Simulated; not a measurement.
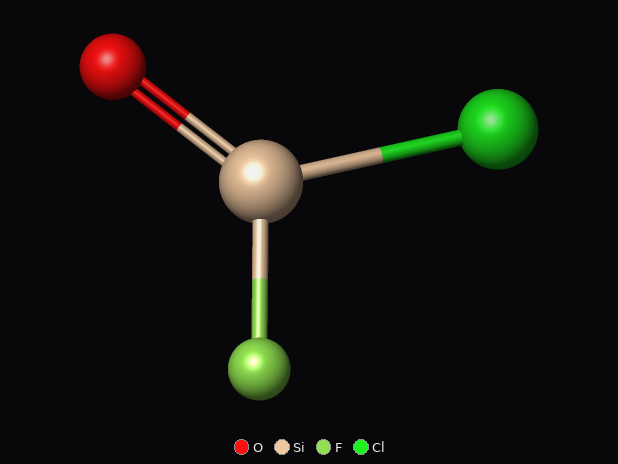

A ball-and-stick model of a molecule. Multiple sticks mark multiple bonds (one Kekulé form).

The computed structure is the end point of a PBE0-D4/def2-TZVP optimisation. No frequency run is at hand to confirm it as a minimum.

Question: Which formula does it have?

Answer: SiClOF, 4 atoms: 1 silicon, 1 chlorine, 1 oxygen and 1 fluorine.

Question: Which point group does it belong to?

Answer: Cs.

Question: How many atoms are distinct by symmetry?

Answer: 4: 1 O, 1 Si, 1 F, 1 Cl.

Question: Count the bonded pairs by element.

Answer: 1 O–Si, 1 F–Si, 1 Cl–Si.

Cost: the PBE0-D4/def2-TZVP relaxation behind this (4 atoms in its input) took 15 s (wall time) on 2 threads of Intel Xeon Platinum 8488C. The host was shared with other jobs. The program was a development build.
